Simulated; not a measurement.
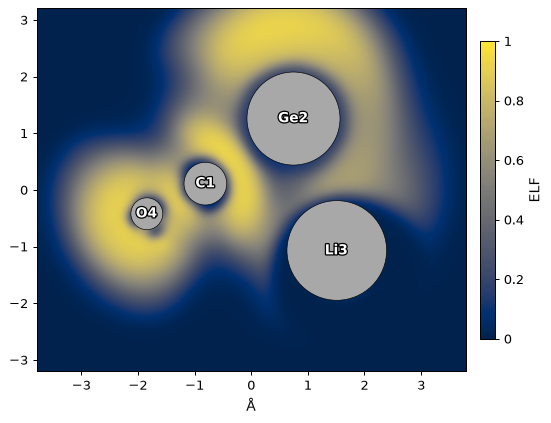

Figure 1: CHGeLiO. ELF on the plane of atoms C1, Ge2 and Li3. Grey discs cover the atomic cores.

Geometry: B3LYP-D3(BJ)/def2-SVP.

Computed with an electronic-structure code, isolated molecule in a Gaussian basis; Kohn-Sham density functional theory, functional PBE0.

```xyz
5

C     0.6054   -2.8927    1.5760
Ge   -0.8517   -2.5998    0.3390
Li    0.1041   -4.8113   -0.1086
O     1.4855   -2.8688    2.3377
H    -1.3522   -4.0514    0.9675
```

> Read the bonding off the picture.

- Atoms in the plane: C, Ge, Li and O.
- C–O (1.16 Å): the ELF peaks at about 0.85 between the atoms; a short, multiple covalent bond.
- C–Ge (1.93 Å): the ELF peaks at about 0.90 in the valence shell of C, 0.6 Å from its nucleus, and is about 0.40 at the midpoint.
- Li–Ge (2.45 Å): the ELF reaches about 0.55 near the midpoint.
- The ELF also peaks beside O4, away from the bonds: lone-pair regions.

The run behind this (5 atoms in its input) took 16 s of wall time on one thread of AMD EPYC (Zen 3). The host was shared with other jobs. The program was a development build.
